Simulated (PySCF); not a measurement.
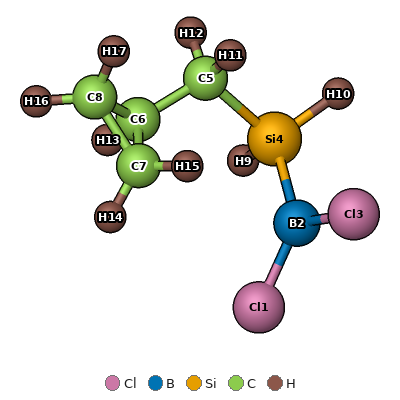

Structure of C₄H₉BCl₂Si, SMILES ClB(Cl)[SiH2]CC1CC1.

Kohn-Sham orbital energies near the frontier, CAM-B3LYP/def2-SVPD with PySCF, at a GFN2-xTB geometry (no frequency check), isolated molecule; empty levels in grey, levels within 0.03 eV side by side.

**Where do the frontier orbitals lie?**

HOMO at −9.01 eV, LUMO at −0.94 eV, 8.07 eV apart.

**On which atoms do HOMO and LUMO mostly sit?**

HOMO: C5 19 %, C6 18 %, C8 17 %. LUMO: B2 45 %, Cl1/Cl3 17 % each (Löwdin shares).

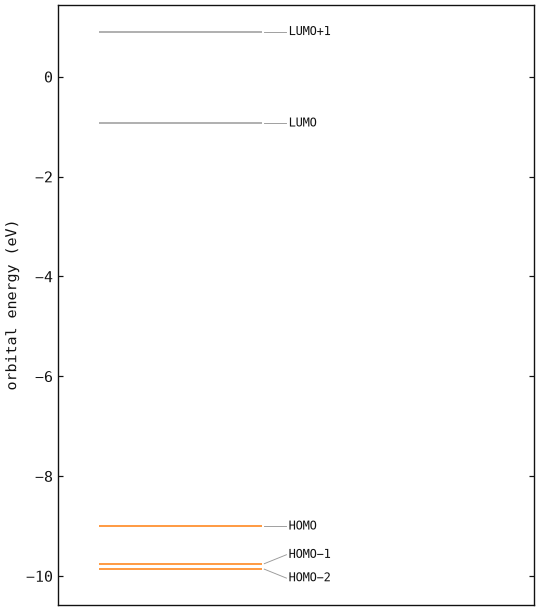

Caveats: the tight-binding geometry is rougher than a DFT one and adds to the error; one conformer of a flexible molecule; empty levels above zero depend strongly on the basis.

Timing: the TDDFT CAM-B3LYP/def2-SVPD run behind this (17 atoms in its input) took 2 min of wall time on one thread of Arm Neoverse N1, with a peak memory of 1.1 GiB. The host was shared with other jobs, which can slow a run.
